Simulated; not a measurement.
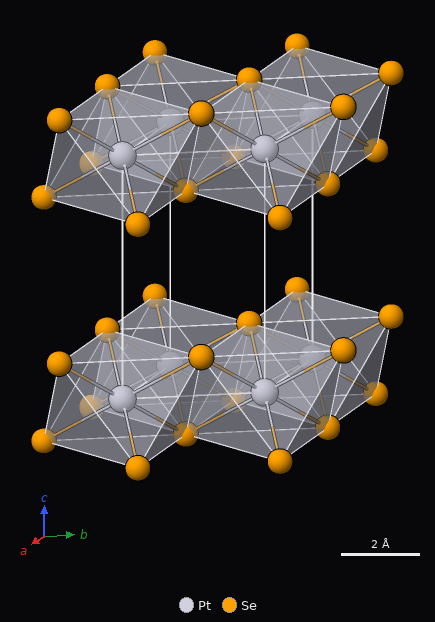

**Figure 1.** The starting structure (polyhedral view of the cell of the calculation, seen slightly off an axis; polyhedra are completed across the faces of the cell).

Geometry relaxation, with input and output: PtSe$_{2}$ (part 1 of 2)

The run: geometry relaxation of PtSe$_{2}$ (P-3m1, 3 atoms in the cell). Method and program: DFT, PBE, all-electron LAPW, non-relativistic.

The run did not end well. It belongs to a series of runs on one base structure; here: no relativity, cell and atoms relaxed.

## Output
```
The last accepted step is kept in [file] (removed where the run ends without a failure and the disk answers)
LAPW: plane waves up to 9.657 Å⁻¹, error target 5.0e-4 eV per atom; Se in spheres of 1.183 Å, 24 of its electrons in bands, Dirac shells []; Pt in spheres of 1.270 Å, 48 of its electrons in bands, Dirac shells [] (how accurate: hamiltonian.pseudopotentials.lapw.basis_error, Limitations)
Engine: dft, aarch64-unknown-linux-gnu
Pseudopotentials: kind: all_electron
Pseudopotential: Pt, LAPW, valence charge 48, lapw/all_electron/none/Pt, Schrödinger's equation, point nucleus
Pseudopotential: Se, LAPW, valence charge 24, lapw/all_electron/none/Se, Schrödinger's equation, point nucleus
Functional definition: PBE
  parameter kappa = 0.804
  parameter beta = 0.06672455060314922
  exchange = pbe_x(kappa = kappa, mu = beta*pi^2/3)
  correlation = pbe_c(beta = beta)
Crystal: 3 atoms, lattice volume = 79.492 Å³
Basis set: ecut = 355.327670485927 eV, 1185 PW (Γ), exchange–correlation at level 2
Bands: 58, of which v1, the nominal top of the filled ones, is band 48 counted from 1 (47 counted from 0)
Symmetry: 12 space group operations
Space group: P-3m1 (ITA 164), of the structure as read, at distance tolerance 4.3e-5 Å
k-points: 94 of 847
Non-local potential: Pt, projectors of the file, none
Non-local potential: Se, projectors of the file, none
Initial density: superposition of atomic densities (chi_scale 0.1, normalization cell, long waves kept (reshape's long-wave potential 0.13 eV rms))
Initial wavefunctions: plane waves of lowest kinetic energy (no species holds an atomic orbital)
Functional: x = pbe(κ = 0.804, μ = 0.2195149727645171), c = pbe(β = 0.06672455060314922)
iter 1 solved again at ethr=1.31e-3 eV; its pass at ethr=1.00e-1 eV (dr2=1.26e0 eV) is discarded
SCF iter   1: F=—  HF=-602394.530734 eV  |F-HF|=—  |Δ(HF+E_count)|=         —  Δρ=3.42e-2  dr2=1.26e0  ethr=1.31e-3  ⟨swp⟩=2.0  Hψ=33262  notcnv=0
preconditioner: auto → Resta (q_TF=auto, 2.815 Å⁻¹)  ε∞=3.5  [insulator: Δε(μ)=1.131 eV  Ē_g=12.404 eV  σ=0.050 eV  W_gap=1.00  n_scr=34 (ndim 8)  ℏωp=19.5 eV  f_vac=0.324  D(μ)=0.00/eV (n_scr^D=0)  ε∞_Penn≈3.5]
SCF iter   2: F=—  HF=-602394.338158 eV  |F-HF|=—  |Δ(HF+E_count)|=   1.93e-1  Δρ=1.87e-2  dr2=8.28e-1  ethr=1.31e-3  ⟨swp⟩=3.0  Hψ=16988  notcnv=0
iter 3 solved again at ethr=8.02e-5 eV; its pass at ethr=8.63e-4 eV (dr2=7.70e-2 eV) is discarded
SCF iter   3: F=—  HF=-602393.989019 eV  |F-HF|=—  |Δ(HF+E_count)|=   3.49e-1  Δρ=9.04e-3  dr2=7.70e-2  ethr=8.02e-5  ⟨swp⟩=2.0  Hψ=27549  notcnv=0
SCF iter   4: F=—  HF=-602393.981475 eV  |F-HF|=—  |Δ(HF+E_count)|=         —  Δρ=1.82e-3  dr2=4.19e-3  ethr=8.02e-5  ⟨swp⟩=2.0  Hψ=16533  notcnv=0
the basis was enlarged: its passes take 768.7 KiB over the memory plan, 1 of 1 planned eigensolver slots
SCF iter   5: F=—  HF=-602393.979979 eV  |F-HF|=—  |Δ(HF+E_count)|=   1.50e-3  Δρ=1.12e-3  dr2=1.88e-3  ethr=4.36e-6  ⟨swp⟩=2.0  Hψ=15788  notcnv=0
SCF iter   6: F=—  HF=-602393.980526 eV  |F-HF|=—  |Δ(HF+E_count)|=   5.47e-4  Δρ=2.55e-4  dr2=9.66e-5  ethr=1.96e-6  ⟨swp⟩=3.0  Hψ=16116  notcnv=0
SCF iter   7: F=—  HF=-602393.980664 eV  |F-HF|=—  |Δ(HF+E_count)|=   1.38e-4  Δρ=2.00e-4  dr2=7.95e-5  ethr=1.01e-7  ⟨swp⟩=3.0  Hψ=16489  notcnv=0
SCF iter   8: F=—  HF=-602393.980664 eV  |F-HF|=—  |Δ(HF+E_count)|=   1.58e-7  Δρ=4.47e-5  dr2=3.59e-6  ethr=8.29e-8  ⟨swp⟩=2.9  Hψ=15919  notcnv=0
SCF iter   9: F=—  HF=-602393.980666 eV  |F-HF|=—  |Δ(HF+E_count)|=   1.58e-6  Δρ=1.80e-5  dr2=2.90e-7  ethr=3.74e-9  ⟨swp⟩=3.0  Hψ=16271  notcnv=0
SCF iter  10: F=-602393.980667 eV  HF=-602393.980667 eV  |F-HF|=1.40e-7  |Δ(HF+E_count)|=   1.43e-6  Δρ=5.13e-6  dr2=3.79e-8  ethr=3.02e-10  ⟨swp⟩=3.0  Hψ=16719  notcnv=0
SCF 1 converged in 10 iterations: F = -602393.980667 eV  dr2 = 3.79e-8
relax step   1: F+E_penalty+E_count = -602393.98066724 eV  Δ(F+E_penalty+E_count) = +0.000e0 eV  max|allowed force component| = 1.085e0 eV/Å  Δτ_max = 0.0000 Å  P = +7.326 GPa  Ω = 79.492 Å³  (10 SCF iters, accepted)
Crystal: 3 atoms, lattice volume = 84.951 Å³
Basis set: ecut = 339.93631948667746 eV, 1185 PW (Γ), exchange–correlation at level 2
Initial density: handed on by an earlier stage of this run
Initial wavefunctions: those handed on with the density
iter 1 solved again at ethr=3.16e-5 eV; its pass at ethr=1.00e-1 eV (dr2=3.03e-2 eV) is discarded
SCF iter   1: F=—  HF=-602394.077947 eV  |F-HF|=—  |Δ(HF+E_count)|=         —  Δρ=4.80e-3  dr2=3.01e-2  ethr=3.16e-5  ⟨swp⟩=4.0  Hψ=30134  notcnv=0
preconditioner: auto → Resta (q_TF=auto, 2.784 Å⁻¹)  ε∞=3.5  [insulator: Δε(μ)=0.368 eV  Ē_g=11.852 eV  σ=0.050 eV  W_gap=0.94  n_scr=34 (ndim 8)  ℏωp=18.9 eV  f_vac=0.335  D(μ)=0.03/eV (n_scr^D=0)  ε∞_Penn≈3.5]
SCF iter   2: F=—  HF=-602394.073897 eV  |F-HF|=—  |Δ(HF+E_count)|=   4.05e-3  Δρ=2.61e-3  dr2=1.25e-2  ethr=3.14e-5  ⟨swp⟩=2.0  Hψ=15816  notcnv=0
SCF iter   3: F=—  HF=-602394.070351 eV  |F-HF|=—  |Δ(HF+E_count)|=   3.55e-3  Δρ=1.85e-3  dr2=4.28e-3  ethr=1.30e-5  ⟨swp⟩=2.0  Hψ=15802  notcnv=0
SCF iter   4: F=—  HF=-602394.069893 eV  |F-HF|=—  |Δ(HF+E_count)|=   4.57e-4  Δρ=7.13e-4  dr2=6.96e-4  ethr=4.46e-6  ⟨swp⟩=2.0  Hψ=15803  notcnv=0
iter 5 solved again at ethr=5.28e-8 eV; its pass at ethr=7.25e-7 eV (dr2=5.07e-5 eV) is discarded
SCF iter   5: F=—  HF=-602394.069958 eV  |F-HF|=—  |Δ(HF+E_count)|=   6.49e-5  Δρ=1.85e-4  dr2=5.05e-5  ethr=5.28e-8  ⟨swp⟩=2.0  Hψ=26904  notcnv=0
SCF iter   6: F=—  HF=-602394.069979 eV  |F-HF|=—  |Δ(HF+E_count)|=   2.03e-5  Δρ=7.20e-5  dr2=5.91e-6  ethr=5.26e-8  ⟨swp⟩=3.0  Hψ=16121  notcnv=0
SCF iter   7: F=—  HF=-602394.069987 eV  |F-HF|=—  |Δ(HF+E_count)|=   7.98e-6  Δρ=2.31e-5  dr2=4.53e-7  ethr=6.15e-9  ⟨swp⟩=3.0  Hψ=16641  notcnv=0
SCF iter   8: F=-602394.069988 eV  HF=-602394.069988 eV  |F-HF|=3.39e-8  |Δ(HF+E_count)|=   1.17e-6  Δρ=6.82e-6  dr2=6.42e-8  ethr=4.72e-10  ⟨swp⟩=3.0  Hψ=16790  notcnv=0
SCF 2 converged in 8 iterations: F = -602394.069988 eV  dr2 = 6.42e-8
relax step   2: F+E_penalty+E_count = -602394.06998782 eV  Δ(F+E_penalty+E_count) = -8.932e-2 eV  max|allowed force component| = 6.575e-1 eV/Å  Δτ_max = 0.1188 Å  P = -3.545 GPa  Ω = 84.951 Å³  (8 SCF iters, accepted)
Crystal: 3 atoms, lattice volume = 84.103 Å³
Basis set: ecut = 342.218452193069 eV, 1185 PW (Γ), exchange–correlation at level 2
iter 1 solved again at ethr=2.86e-6 eV; its pass at ethr=1.00e-1 eV (dr2=2.75e-3 eV) is discarded
SCF iter   1: F=—  HF=-602394.130191 eV  |F-HF|=—  |Δ(HF+E_count)|=         —  Δρ=1.76e-3  dr2=2.61e-3  ethr=2.86e-6  ⟨swp⟩=4.1  Hψ=31631  notcnv=0
preconditioner: auto → Resta (q_TF=auto, 2.789 Å⁻¹)  ε∞=3.5  [insulator: Δε(μ)=0.437 eV  Ē_g=12.062 eV  σ=0.050 eV  W_gap=0.97  n_scr=34 (ndim 8)  ℏωp=19.0 eV  f_vac=0.341  D(μ)=0.01/eV (n_scr^D=0)  ε∞_Penn≈3.5]
SCF iter   2: F=—  HF=-602394.129807 eV  |F-HF|=—  |Δ(HF+E_count)|=   3.84e-4  Δρ=1.08e-3  dr2=1.60e-3  ethr=2.72e-6  ⟨swp⟩=2.0  Hψ=15800  notcnv=0
SCF iter   3: F=—  HF=-602394.129577 eV  |F-HF|=—  |Δ(HF+E_count)|=   2.30e-4  Δρ=6.99e-4  dr2=5.15e-4  ethr=1.67e-6  ⟨swp⟩=2.0  Hψ=15801  notcnv=0
SCF iter   4: F=—  HF=-602394.129487 eV  |F-HF|=—  |Δ(HF+E_count)|=   9.03e-5  Δρ=2.14e-4  dr2=6.09e-5  ethr=5.36e-7  ⟨swp⟩=2.0  Hψ=15801  notcnv=0
iter 5 solved again at ethr=5.06e-9 eV; its pass at ethr=6.34e-8 eV (dr2=4.86e-6 eV) is discarded
SCF iter   5: F=—  HF=-602394.129498 eV  |F-HF|=—  |Δ(HF+E_count)|=   1.16e-5  Δρ=5.70e-5  dr2=4.85e-6  ethr=5.06e-9  ⟨swp⟩=2.0  Hψ=26902  notcnv=0
SCF iter   6: F=—  HF=-602394.129499 eV  |F-HF|=—  |Δ(HF+E_count)|=   8.48e-7  Δρ=2.55e-5  dr2=6.14e-7  ethr=5.05e-9  ⟨swp⟩=2.7  Hψ=15963  notcnv=0
SCF iter   7: F=-602394.129500 eV  HF=-602394.129500 eV  |F-HF|=1.61e-7  |Δ(HF+E_count)|=   8.46e-7  Δρ=9.38e-6  dr2=7.23e-8  ethr=6.40e-10  ⟨swp⟩=3.0  Hψ=16630  notcnv=0
SCF 3 converged in 7 iterations: F = -602394.129500 eV  dr2 = 7.23e-8
relax step   3: F+E_penalty+E_count = -602394.12950021 eV  Δ(F+E_penalty+E_count) = -5.951e-2 eV  max|allowed force component| = 6.887e-2 eV/Å  Δτ_max = 0.0651 Å  P = -0.755 GPa  Ω = 84.103 Å³  (7 SCF iters, accepted)
Crystal: 3 atoms, lattice volume = 82.753 Å³
Basis set: ecut = 345.93164313045514 eV, 1185 PW (Γ), exchange–correlation at level 2
iter 1 solved again at ethr=5.95e-7 eV; its pass at ethr=1.00e-1 eV (dr2=5.71e-4 eV) is discarded
SCF iter   1: F=—  HF=-602394.132259 eV  |F-HF|=—  |Δ(HF+E_count)|=         —  Δρ=5.16e-4  dr2=5.33e-4  ethr=5.95e-7  ⟨swp⟩=4.0  Hψ=29024  notcnv=0
preconditioner: auto → Resta (q_TF=auto, 2.797 Å⁻¹)  ε∞=3.5  [insulator: Δε(μ)=0.432 eV  Ē_g=12.131 eV  σ=0.050 eV  W_gap=0.97  n_scr=34 (ndim 8)  ℏωp=19.1 eV  f_vac=0.336  D(μ)=0.01/eV (n_scr^D=0)  ε∞_Penn≈3.5]
iter 2 solved again at ethr=9.09e-9 eV; its pass at ethr=5.55e-7 eV (dr2=8.73e-6 eV) is discarded
SCF iter   2: F=—  HF=-602394.132172 eV  |F-HF|=—  |Δ(HF+E_count)|=   8.71e-5  Δρ=1.35e-4  dr2=8.75e-6  ethr=9.09e-9  ⟨swp⟩=2.0  Hψ=26902  notcnv=0
SCF iter   3: F=—  HF=-602394.132160 eV  |F-HF|=—  |Δ(HF+E_count)|=   1.17e-5  Δρ=1.78e-4  dr2=5.47e-5  ethr=9.09e-9  ⟨swp⟩=3.0  Hψ=16427  notcnv=0
SCF iter   4: F=—  HF=-602394.132154 eV  |F-HF|=—  |Δ(HF+E_count)|=   5.50e-6  Δρ=6.94e-5  dr2=6.29e-6  ethr=9.09e-9  ⟨swp⟩=2.1  Hψ=15811  notcnv=0
SCF iter   5: F=—  HF=-602394.132155 eV  |F-HF|=—  |Δ(HF+E_count)|=   8.95e-7  Δρ=2.24e-5  dr2=4.33e-7  ethr=6.56e-9  ⟨swp⟩=2.1  Hψ=15813  notcnv=0
SCF iter   6: F=-602394.132156 eV  HF=-602394.132156 eV  |F-HF|=1.21e-7  |Δ(HF+E_count)|=   5.10e-7  Δρ=7.14e-6  dr2=6.27e-8  ethr=4.51e-10  ⟨swp⟩=3.0  Hψ=16412  notcnv=0
SCF 4 converged in 6 iterations: F = -602394.132156 eV  dr2 = 6.27e-8
relax step   4: F+E_penalty+E_count = -602394.13215587 eV  Δ(F+E_penalty+E_count) = -2.656e-3 eV  max|allowed force component| = 1.371e-2 eV/Å  Δτ_max = 0.0101 Å  P = +0.014 GPa  Ω = 82.753 Å³  (6 SCF iters, accepted)
Crystal: 3 atoms, lattice volume = 82.161 Å³
Basis set: ecut = 347.59076461273486 eV, 1185 PW (Γ), exchange–correlation at level 2
iter 1 solved again at ethr=2.25e-7 eV; its pass at ethr=1.00e-1 eV (dr2=2.16e-4 eV) is discarded
SCF iter   1: F=—  HF=-602394.132722 eV  |F-HF|=—  |Δ(HF+E_count)|=         —  Δρ=3.21e-4  dr2=1.96e-4  ethr=2.25e-7  ⟨swp⟩=4.0  Hψ=31514  notcnv=0
preconditioner: auto → Resta (q_TF=auto, 2.800 Å⁻¹)  ε∞=3.5  [insulator: Δε(μ)=0.394 eV  Ē_g=12.145 eV  σ=0.050 eV  W_gap=0.96  n_scr=34 (ndim 8)  ℏωp=19.2 eV  f_vac=0.332  D(μ)=0.02/eV (n_scr^D=0)  ε∞_Penn≈3.5]
SCF iter   2: F=—  HF=-602394.132692 eV  |F-HF|=—  |Δ(HF+E_count)|=   3.01e-5  Δρ=1.78e-4  dr2=5.27e-5  ethr=2.04e-7  ⟨swp⟩=2.0  Hψ=15802  notcnv=0
SCF iter   3: F=—  HF=-602394.132695 eV  |F-HF|=—  |Δ(HF+E_count)|=   2.96e-6  Δρ=8.70e-5  dr2=1.36e-5  ethr=5.48e-8  ⟨swp⟩=2.0  Hψ=15802  notcnv=0
SCF iter   4: F=—  HF=-602394.132688 eV  |F-HF|=—  |Δ(HF+E_count)|=   6.47e-6  Δρ=3.73e-5  dr2=1.47e-6  ethr=1.42e-8  ⟨swp⟩=2.0  Hψ=15802  notcnv=0
SCF iter   5: F=—  HF=-602394.132689 eV  |F-HF|=—  |Δ(HF+E_count)|=   6.91e-7  Δρ=9.97e-6  dr2=1.52e-7  ethr=1.53e-9  ⟨swp⟩=3.0  Hψ=16098  notcnv=0
iter 6 solved again at ethr=1.27e-11 eV; its pass at ethr=1.58e-10 eV (dr2=1.22e-8 eV) is discarded
SCF iter   6: F=-602394.132689 eV  HF=-602394.132689 eV  |F-HF|=6.29e-9  |Δ(HF+E_count)|=   1.34e-7  Δρ=3.15e-6  dr2=1.22e-8  ethr=1.27e-11  ⟨swp⟩=2.0  Hψ=27547  notcnv=0
SCF 5 converged in 6 iterations: F = -602394.132689 eV  dr2 = 1.22e-8
relax step   5: F+E_penalty+E_count = -602394.13268918 eV  Δ(F+E_penalty+E_count) = -5.333e-4 eV  max|allowed force component| = 8.786e-3 eV/Å  Δτ_max = 0.0107 Å  P = -0.005 GPa  Ω = 82.161 Å³  (6 SCF iters, accepted)
Crystal: 3 atoms, lattice volume = 81.757 Å³
Basis set: ecut = 348.73538950263423 eV, 1185 PW (Γ), exchange–correlation at level 2
iter 1 solved again at ethr=5.90e-8 eV; its pass at ethr=1.00e-1 eV (dr2=5.66e-5 eV) is discarded
SCF iter   1: F=—  HF=-602394.133015 eV  |F-HF|=—  |Δ(HF+E_count)|=         —  Δρ=2.02e-4  dr2=8.05e-5  ethr=5.90e-8  ⟨swp⟩=5.0  Hψ=32115  notcnv=0
preconditioner: auto → Resta (q_TF=auto, 2.802 Å⁻¹)  ε∞=3.5  [insulator: Δε(μ)=0.377 eV  Ē_g=12.157 eV  σ=0.050 eV  W_gap=0.95  n_scr=34 (ndim 8)  ℏωp=19.3 eV  f_vac=0.330  D(μ)=0.02/eV (n_scr^D=0)  ε∞_Penn≈3.5]
SCF iter   2: F=—  HF=-602394.133002 eV  |F-HF|=—  |Δ(HF+E_count)|=   1.25e-5  Δρ=1.08e-4  dr2=1.85e-5  ethr=5.90e-8  ⟨swp⟩=2.0  Hψ=15802  notcnv=0
iter 3 solved again at ethr=7.23e-10 eV; its pass at ethr=1.92e-8 eV (dr2=6.94e-7 eV) is discarded
SCF iter   3: F=—  HF=-602394.133001 eV  |F-HF|=—  |Δ(HF+E_count)|=   1.06e-6  Δρ=2.48e-5  dr2=6.93e-7  ethr=7.23e-10  ⟨swp⟩=2.0  Hψ=26904  notcnv=0
SCF iter   4: F=—  HF=-602394.133002 eV  |F-HF|=—  |Δ(HF+E_count)|=   9.13e-7  Δρ=3.45e-5  dr2=2.15e-6  ethr=7.22e-10  ⟨swp⟩=3.0  Hψ=16333  notcnv=0
SCF iter   5: F=-602394.133001 eV  HF=-602394.133001 eV  |F-HF|=6.52e-9  |Δ(HF+E_count)|=   8.48e-7  Δρ=6.87e-6  dr2=8.24e-8  ethr=7.22e-10  ⟨swp⟩=2.0  Hψ=15805  notcnv=0
SCF 6 converged in 5 iterations: F = -602394.133001 eV  dr2 = 8.24e-8
relax step   6: F+E_penalty+E_count = -602394.13300122 eV  Δ(F+E_penalty+E_count) = -3.120e-4 eV  max|allowed force component| = 8.268e-3 eV/Å  Δτ_max = 0.0069 Å  P = +0.019 GPa  Ω = 81.757 Å³  (5 SCF iters, accepted)
Crystal: 3 atoms, lattice volume = 77.674 Å³
Basis set: ecut = 360.85044494505 eV, 1185 PW (Γ), exchange–correlation at level 2
iter 1 solved again at ethr=9.71e-6 eV; its pass at ethr=1.00e-1 eV (dr2=9.32e-3 eV) is discarded
SCF iter   1: F=—  HF=-602394.139000 eV  |F-HF|=—  |Δ(HF+E_count)|=         —  Δρ=2.17e-3  dr2=8.38e-3  ethr=9.71e-6  ⟨swp⟩=4.1  Hψ=31678  notcnv=0
preconditioner: auto → Resta (q_TF=auto, 2.826 Å⁻¹)  ε∞=3.6  [insulator: Δε(μ)=0.121 eV  Ē_g=12.258 eV  σ=0.050 eV  W_gap=0.51  n_scr=34 (ndim 8)  ℏωp=19.8 eV  f_vac=0.308  D(μ)=0.18/eV (n_scr^D=0)  ε∞_Penn≈3.6]
SCF iter   2: F=—  HF=-602394.137622 eV  |F-HF|=—  |Δ(HF+E_count)|=   1.38e-3  Δρ=1.25e-3  dr2=2.68e-3  ethr=8.73e-6  ⟨swp⟩=2.0  Hψ=15564  notcnv=0
SCF iter   3: F=—  HF=-602394.137968 eV  |F-HF|=—  |Δ(HF+E_count)|=   3.46e-4  Δρ=9.10e-4  dr2=1.42e-3  ethr=2.79e-6  ⟨swp⟩=2.0  Hψ=15604  notcnv=0
iter 4 solved again at ethr=5.46e-8 eV; its pass at ethr=1.48e-6 eV (dr2=5.24e-5 eV) is discarded
SCF iter   4: F=—  HF=-602394.137314 eV  |F-HF|=—  |Δ(HF+E_count)|=   6.54e-4  Δρ=2.39e-4  dr2=5.24e-5  ethr=5.46e-8  ⟨swp⟩=2.0  Hψ=26694  notcnv=0
SCF iter   5: F=—  HF=-602394.137338 eV  |F-HF|=—  |Δ(HF+E_count)|=   2.43e-5  Δρ=5.73e-5  dr2=4.81e-6  ethr=5.46e-8  ⟨swp⟩=3.0  Hψ=16035  notcnv=0
SCF iter   6: F=—  HF=-602394.137341 eV  |F-HF|=—  |Δ(HF+E_count)|=   2.53e-6  Δρ=1.97e-5  dr2=4.17e-7  ethr=5.01e-9  ⟨swp⟩=3.0  Hψ=16126  notcnv=0
SCF iter   7: F=—  HF=-602394.137341 eV  |F-HF|=—  |Δ(HF+E_count)|=   1.76e-7  Δρ=9.66e-6  dr2=1.21e-7  ethr=4.35e-10  ⟨swp⟩=3.0  Hψ=16347  notcnv=0
SCF iter   8: F=-602394.137341 eV  HF=-602394.137341 eV  |F-HF|=7.33e-9  |Δ(HF+E_count)|=   5.67e-8  Δρ=2.27e-6  dr2=5.78e-9  ethr=1.26e-10  ⟨swp⟩=3.0  Hψ=16360  notcnv=0
the search or the solves at the SCF's close seem to have found levels that the self-consistency loop had missed (the run counts 2). By its estimate they hold under 1e-12 electrons; where the run keeps them, the occupations were computed again with them
SCF 7 converged in 8 iterations: F = -602394.137341 eV  dr2 = 5.78e-9
```

Cost: the run behind this (3 atoms in its input) was stopped at its time limit after 18 min of wall time on one thread of Arm Neoverse V1, with a peak memory of 1.3 GiB. Launch command: `dft run input.yaml --threads 1 --pin off --max-ram 3072MiB --backend cpu --events-out ev --progress --plain --runs-dir out`. The host was shared with other jobs. The program was a development build.
